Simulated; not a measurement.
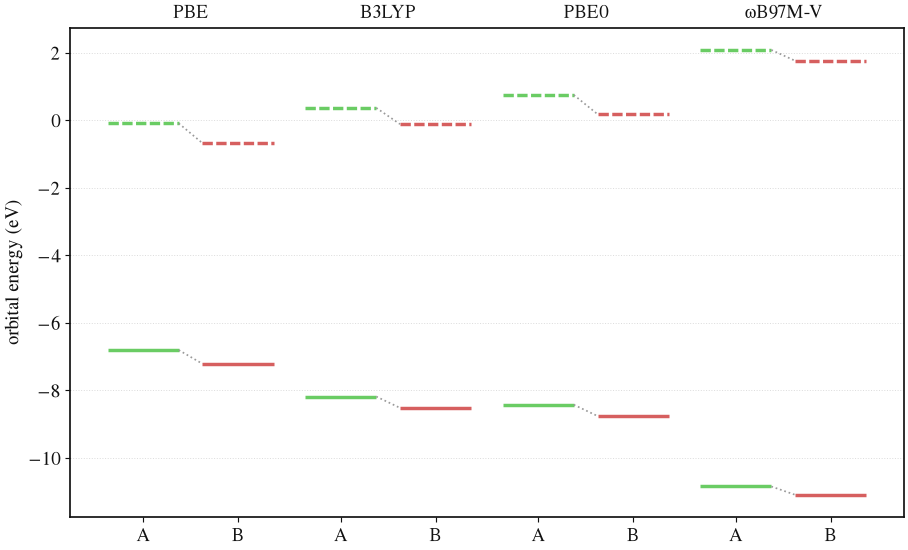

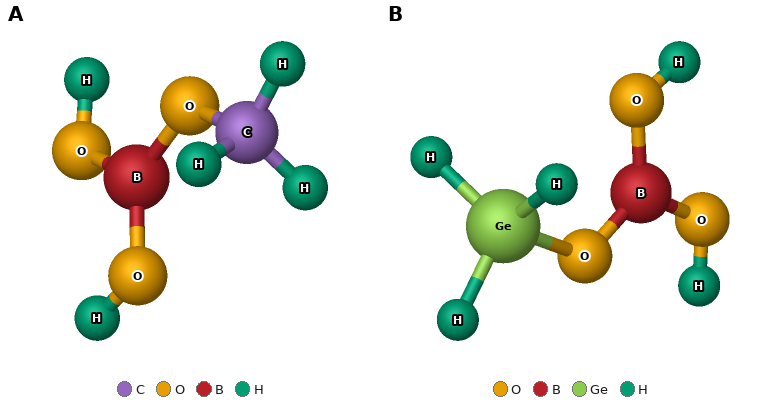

One change: A, CH₅BO₃ (SMILES COB(O)O), becomes B, BGeH₅O₃ (SMILES OB(O)[O][GeH3]). CH₃ on O is replaced by GeH₃. HOMO (solid) and LUMO (dashed) computed in def2-TZVPP at PBE0-D4/def2-TZVP geometries, both minima by their frequencies, gas phase. Empty levels above zero depend strongly on the basis.

Q: What does the change do to HOMO and LUMO?

A: PBE: the HOMO falls by 0.41 eV, the LUMO falls by 0.59 eV, and the separation goes from 6.71 to 6.53 eV. B3LYP: the HOMO falls by 0.34 eV, the LUMO falls by 0.48 eV, and the separation goes from 8.55 to 8.40 eV. PBE0: the HOMO falls by 0.33 eV, the LUMO falls by 0.57 eV, and the separation goes from 9.17 to 8.94 eV. ωB97M-V: the HOMO falls by 0.25 eV, the LUMO falls by 0.32 eV, and the separation goes from 12.93 to 12.85 eV.

Q: Do the functionals agree on the effect?

A: They agree on the direction for both levels; the HOMO shift lies between −0.41 and −0.25 eV and the LUMO shift between −0.59 and −0.32 eV, while the separations themselves differ by up to 6.3 eV between functionals.

Caveats: one conformer of each flexible molecule.
